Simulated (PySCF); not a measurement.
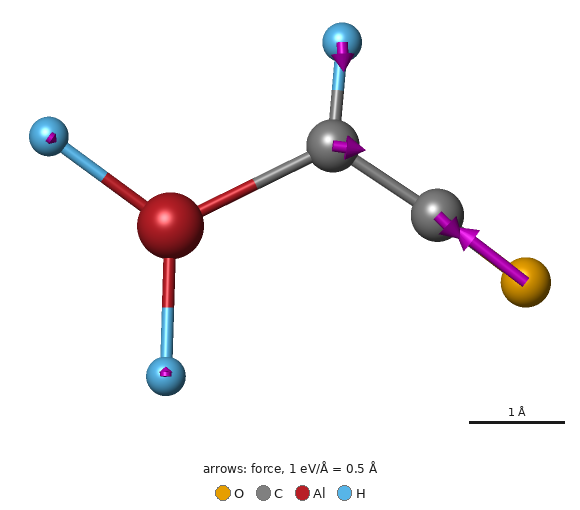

Starting geometry of C2H3AlO with the computed forces as purple arrows. Style: ball-and-stick. Shown face on.



Method: PySCF, RKS PBE0-D4/def2-TZVP, density fitting. 

What follows when this structure is relaxed?

It isn't relaxed: the largest force vector, on the O atom, is 1.93 eV/Å. The final displacements follow the starting forces only in part (cosine between the two patterns 0.48). The energy falls by 0.97 kcal/mol in 4 geometry steps. The O atom moves most after the best rigid fit: 0.047 Å. By element the largest moves are O 0.047 Å, H 0.032 Å, C 0.028 Å, Al 0.016 Å. Among the contacts that change: C–H 1.103 → 1.084 Å, C–O 1.174 → 1.155 Å, C–C 1.327 → 1.309 Å, Al–C 1.929 → 1.913 Å. Cost: 2 min on 2 threads of Arm Neoverse V1 (shared host).
